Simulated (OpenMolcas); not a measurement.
## Excited-state calculation, with input and output: C3H2N2 (part 1 of 2)

C3H2N2 (malononitrile), multiplicity 3, computed with CASPT2/ANO-S-VDZP (OpenMolcas 26.06).

The geometry is that of the parent species in another charge or spin state. The geometry comes from this level: GFN2-xTB.

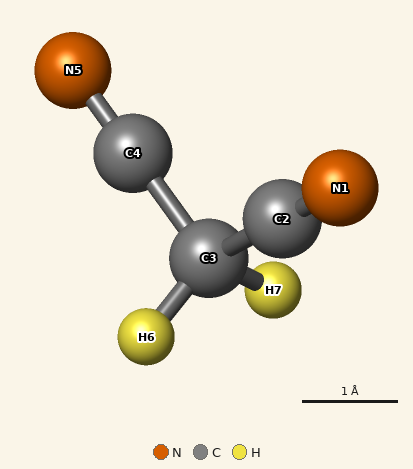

*The input geometry (ball-and-stick view, seen at a tilt; atoms are numbered from 1 in the order of the input).*

Bond lengths as drawn: C–C 1.45 Å, C–H 1.10 Å and C–N 1.14 Å.

Results in brief:

```tsv
quantity	value
outcome	converged
total energy	−224.093575 hartree
CASSCF energy	−223.495549 hartree
basis functions	80
hardware	1 thread of Arm Neoverse V2, 24 GiB of memory available, shared host
wall time	5.1 s
peak memory	0.083 GiB
```

The input:
```
* C3H2N2 CASPT2
>>> EXPORT MOLCAS_PRINT=2

&gateway
 coord
 7
 angstrom
 N       -0.543100      -2.201470       0.601780
 C       -0.382360      -1.080850       0.460540
 C       -0.174340       0.341150       0.289800
 C        0.632360       0.585650      -0.886820
 N        1.271200       0.775510      -1.812860
 H        0.339450       0.740330       1.171430
 H       -1.143210       0.839670       0.176120
 basis=ANO-S-VDZP
 group=NoSym
 ricd

&seward

&rasscf
 fileorb=$CurrDir/step2.RasOrb
 spin=3
 nactel=4 0 0
 inactive=15
 ras2=4
 orblisting=Nothing
 orbappear=Compact

&caspt2
 imaginary=0.2

&rassi
 nrofjobiphs=1 all
 iphnames
 JOBMIX
 ejob
```

Run as:
```bash
export MOLCAS_MEM=1860
pymolcas step4.inp > step4.log
```

The program's output:
```
--- Start Module: gateway ---

                                              &GATEWAY

                       available to each process: 1.9 GB of memory, 1 thread

++    Symmetry information:
      ---------------------

                    Character Table for C1

                             E
                    a        1  x, y, xy, Rz, z, xz, Ry, yz, Rx, I
--

++    Basis set information:
      ----------------------

      Basis set label: N.ANO-S...3S2P1D.

      Electronic valence basis set:
      ------------------
      Associated Effective Charge   7.000000 au
      Associated Actual Charge      7.000000 au
      Nuclear Model: Point charge

      Shell  nPrim  nBasis  Cartesian Spherical Contaminant
         s      10       3        X
         p       6       2        X
         d       3       1                 X

      Basis set label: C.ANO-S...3S2P1D.

      Electronic valence basis set:
      ------------------
      Associated Effective Charge   6.000000 au
      Associated Actual Charge      6.000000 au
      Nuclear Model: Point charge

      Shell  nPrim  nBasis  Cartesian Spherical Contaminant
         s      10       3        X
         p       6       2        X
         d       3       1                 X

      Basis set label: N.ANO-S...3S2P1D.

      Electronic valence basis set:
      ------------------
      Associated Effective Charge   7.000000 au
      Associated Actual Charge      7.000000 au
      Nuclear Model: Point charge

      Shell  nPrim  nBasis  Cartesian Spherical Contaminant
         s      10       3        X
         p       6       2        X
         d       3       1                 X

      Basis set label: H.ANO-S...2S1P.

      Electronic valence basis set:
      ------------------
      Associated Effective Charge   1.000000 au
      Associated Actual Charge      1.000000 au
      Nuclear Model: Point charge

      Shell  nPrim  nBasis  Cartesian Spherical Contaminant
         s       7       2        X
         p       3       1        X
--

++    Molecular structure info:
      -------------------------

                    ************************************************
                    **** Cartesian Coordinates / bohr, angstrom ****
                    ************************************************

     Center  Label                x              y              z                     x              y              z
        1      N1              -1.026310      -4.160175       1.137199             -0.543100      -2.201470       0.601780
        2      C2              -0.722556      -2.042510       0.870294             -0.382360      -1.080850       0.460540
        3      C3              -0.329455       0.644680       0.547643             -0.174340       0.341150       0.289800
        4      C4               1.194987       1.106718      -1.675847              0.632360       0.585650      -0.886820
        5      N5               2.402220       1.465502      -3.425809              1.271200       0.775510      -1.812860
        6      H6               0.641468       1.399021       2.213682              0.339450       0.740330       1.171430
        7      H7              -2.160354       1.586746       0.332819             -1.143210       0.839670       0.176120

                    ***************************************
                    *    InterNuclear Distances / bohr    *
                    ***************************************

               1 N1            2 C2            3 C3            4 C4            5 N5            6 H6
    1 N1       0.000000
    2 C2       2.155924        0.000000
    3 C3       4.890789        2.734890        0.000000
    4 C4       6.370837        4.480786        2.735198        0.000000
    5 N5       8.013994        6.366072        4.891228        2.156039        0.000000
    6 H6       5.902962        3.938196        2.070606        3.939576        5.908344        0.000000
    7 H7       5.912714        3.940514        2.070224        3.939984        5.912619        3.379806

               7 H7
    7 H7       0.000000

                    *******************************************
                    *    InterNuclear Distances / angstrom    *
                    *******************************************

               1 N1            2 C2            3 C3            4 C4            5 N5            6 H6
    1 N1       0.000000
    2 C2       1.140866        0.000000
    3 C3       2.588094        1.447242        0.000000
    4 C4       3.371302        2.371130        1.447404        0.000000
    5 N5       4.240823        3.368780        2.588326        1.140927        0.000000
    6 H6       3.123713        2.084004        1.095717        2.084734        3.126561        0.000000
    7 H7       3.128874        2.085230        1.095516        2.084950        3.128823        1.788516

               7 H7
    7 H7       0.000000

                    **************************************
                    *    Valence Bond Angles / degree    *
                    **************************************
                          Atom centers                 Phi
                      1 N1       2 C2       3 C3       179.63
                      2 C2       3 C3       4 C4       110.00
                      2 C2       3 C3       6 H6       109.29
                      2 C2       3 C3       7 H7       109.40
                      4 C4       3 C3       6 H6       109.34
                      4 C4       3 C3       7 H7       109.37
                      6 H6       3 C3       7 H7       109.42
                      3 C3       4 C4       5 N5       179.78

           ***************************************************************
           *              Valence Dihedral Angles / degree               *
           ***************************************************************
                    Atom centers                       Phi1     Phi2     Theta
           1 N1       2 C2       3 C3       4 C4        179.63   110.00   120.63
           1 N1       2 C2       3 C3       6 H6        179.63   109.29     0.57
           1 N1       2 C2       3 C3       7 H7        179.63   109.40  -119.21
           2 C2       3 C3       4 C4       5 N5        110.00   179.78   -51.32
           5 N5       4 C4       3 C3       6 H6        179.78   109.34    68.70
           5 N5       4 C4       3 C3       7 H7        179.78   109.37  -171.50
--

            Nuclear Potential Energy            126.72161593 au

--- Stop Module: gateway /rc=_RC_ALL_IS_WELL_ ---

--- Start Module: seward ---

                                              &SEWARD

                       available to each process: 1.9 GB of memory, 1 thread

               SEWARD will generate:
                  Multipole Moment integrals up to order  2
                  Kinetic Energy integrals
                  Nuclear Attraction integrals (point charge)
                  One-Electron Hamiltonian integrals
                  Velocity integrals
                  Orbital angular momentum around (  0.2946  -0.5789  -0.4934 )
                  Velocity quadrupole around (  0.2946  -0.5789  -0.4934 )
                  RI decomposed two-electron repulsion integrals stored Cholesky style
                   - acCD auxiliary basis
                   - CD Threshold:   1.00E-04

                   Integrals are discarded if absolute value <: 1.00E-14
                   Integral cutoff threshold is set to       <: 1.00E-16

            Nuclear Potential Energy            126.72161593 au

      Basis set specifications :
      Symmetry species         a
      Basis functions           80

--- Stop Module: seward /rc=_RC_ALL_IS_WELL_ ---
--- Module seward spent 1 second ---

--- Start Module: rasscf ---

                                              &RASSCF

                       available to each process: 1.9 GB of memory, 1 thread

      Header of the ONEINT file:
      --------------------------

      OrdInt status: non-squared

      Cartesian coordinates in angstrom:
      -----------------------------------------------------
      No.  Label        X            Y            Z
      -----------------------------------------------------
       1   N1        -0.54310000  -2.20147000   0.60178000
       2   C2        -0.38236000  -1.08085000   0.46054000
       3   C3        -0.17434000   0.34115000   0.28980000
       4   C4         0.63236000   0.58565000  -0.88682000
       5   N5         1.27120000   0.77551000  -1.81286000
       6   H6         0.33945000   0.74033000   1.17143000
       7   H7        -1.14321000   0.83967000   0.17612000
      -----------------------------------------------------
      Nuclear repulsion energy =  126.72161593

++    Wave function specifications:
      -----------------------------

      Number of closed shell electrons          30
      Number of electrons in active shells       4
      Max number of holes in RAS1 space          0
      Max nr of electrons in RAS3 space          0
      Number of inactive orbitals               15
      Number of active orbitals                  4
      Number of secondary orbitals              61
      Spin quantum number                      1.0
      State symmetry                             1
--

++    Orbital specifications:
      -----------------------

      Symmetry species                           1
                                                 a
      Frozen orbitals                            0
      Inactive orbitals                         15
      Active orbitals                            4
      RAS1 orbitals                              0
      RAS2 orbitals                              4
      RAS3 orbitals                              0
      Secondary orbitals                        61
      Deleted orbitals                           0
      Number of basis functions                 80
--

++    CI expansion specifications:
      ----------------------------

      Number of CSFs                            15
      Number of determinants                    16
      Number of root(s) required                 1
      Root chosen for geometry opt.              1
      CI root used                               1

      highest root included in the CI            1
      max. size of the explicit Hamiltonian     15
--

++    Optimization specifications:
      ----------------------------

      RASSCF algorithm: LK RI/DF
      Maximum number of macro iterations       200
      Maximum number of SX iterations          100
      Threshold for RASSCF energy            1.000E-08
      Threshold for max MO rotation          1.000E-01
      Threshold for max BLB element          1.000E-04
      Level shift parameter                  5.000E-01
      Make Quasi-Newton update
--

      The MO-coefficients are taken from the file:
      step2.RasOrb
      Title: RASSCF average (pseudo-natural) orbitals

      Total molecular charge    0.00

      ************************************************************************************************************************
      *                                            Wave function control section                                             *
      ************************************************************************************************************************

                                         RASSCF iterations: Energy and convergence statistics
                                         ----------------------------------------------------

          iter iter root      energy       change     param      element    value   shift minimum  type update hh:mm:ss
 Nr of preliminary CI iterations:   1
        1   1    5    1  -223.49285631    0.00E+00   1.99E-02   17  29 1  1.58E-02*  0.45   0.00    SX    NO    0:00:00
        2   1    5    1  -223.49508340   -2.23E-03*  7.84E-03   12  53 1 -4.07E-03*  0.46   0.00    SX    NO    0:00:00
        3   1    5    1  -223.49541678   -3.33E-04*  4.06E-03   18  33 1 -2.00E-03*  0.46   0.00    SX    NO    0:00:00
        4   1    5    1  -223.49551194   -9.52E-05* -2.04E-03   11  19 1  1.12E-03*  0.46   0.00    SX    NO    0:00:00
        5   1    5    1  -223.49553693   -2.50E-05* -2.46E-03   11  19 1  6.21E-04*  0.46   2.22    LS   YES    0:00:00
        6   1    4    1  -223.49554722   -1.03E-05*  3.56E-04   15  22 1 -3.53E-04*  0.46   0.97    QN   YES    0:00:00
        7   1    4    1  -223.49554824   -1.02E-06* -5.24E-04   12  52 1  2.17E-04*  0.46   1.23    QN   YES    0:00:00
        8   1    4    1  -223.49554871   -4.76E-07* -5.92E-04   15  22 1  1.19E-04*  0.46   1.45    QN   YES    0:00:00
        9   1    4    1  -223.49554894   -2.23E-07*  6.34E-04   12  16 1 -7.42E-05   0.46   1.58    QN   YES    0:00:00
       10   1    4    1  -223.49554906   -1.27E-07*  5.42E-04   12  52 1 -7.71E-05   0.46   1.64    QN   YES    0:00:00
       11   1    4    1  -223.49554914   -7.23E-08*  2.39E-04   12  52 1 -3.84E-05   0.46   1.43    QN   YES    0:00:00
       12   1    3    1  -223.49554916   -2.25E-08* -7.58E-05   13  53 1 -1.07E-05   0.46   1.38    QN   YES    0:00:00
       13   1    3    1  -223.49554916   -6.20E-09  -3.36E-05   12  26 1 -9.85E-06   0.46   1.45    QN   YES    0:00:00
      Convergence after 13 iterations
       14   1    3    1  -223.49554917   -2.14E-09  -3.36E-05   12  52 1  7.13E-06   0.46   1.45    QN   YES    0:00:00

      ************************************************************************************************************************
                                                      Wave function printout:
                       occupation of active orbitals, and spin coupling of open shells (u,d: Spin up or down)
      ************************************************************************************************************************

      Note: transformation to natural orbitals
      has been made, which may change the order of the CSFs.

      printout of CI-coefficients larger than  0.05 for root  1
      energy=    -223.495549
      conf/sym  1111     Coeff  Weight
             2  2u0u   0.66144 0.43750
             3  u2u0   0.72747 0.52921
            13  u0u2   0.13351 0.01783
            14  0u2u   0.12438 0.01547

      Natural orbitals and occupation numbers for root  1
      sym 1:   1.422027   1.511379   0.577973   0.488621

      ************************************************************************************************************************
      *                                                    Final results                                                     *
      ************************************************************************************************************************

++    Final optimization conditions:
      ------------------------------

      Average CI energy                            -223.49554917
      RASSCF energy for state  1                   -223.49554917
      Super-CI energy                                -0.00000000
      RASSCF energy change                           -0.00000000
      Max change in MO coefficients              -4.344E-05
      Max non-diagonal density matrix element    -3.355E-05
      Maximum BLB matrix element                  7.125E-06
      (orbital pair  12,  52 in symmetry   1)
      Norm of electronic gradient            2.825E-05
--

      Final state energy(ies):
      ------------------------

::    RASSCF root number  1 Total energy:   -223.49554917
      Von Neumann Entropy (Root   1) =  1.66954

      Mulliken population analysis for root number:  1
      -----------------------------------------------

++    Molecular charges:
      ------------------
```
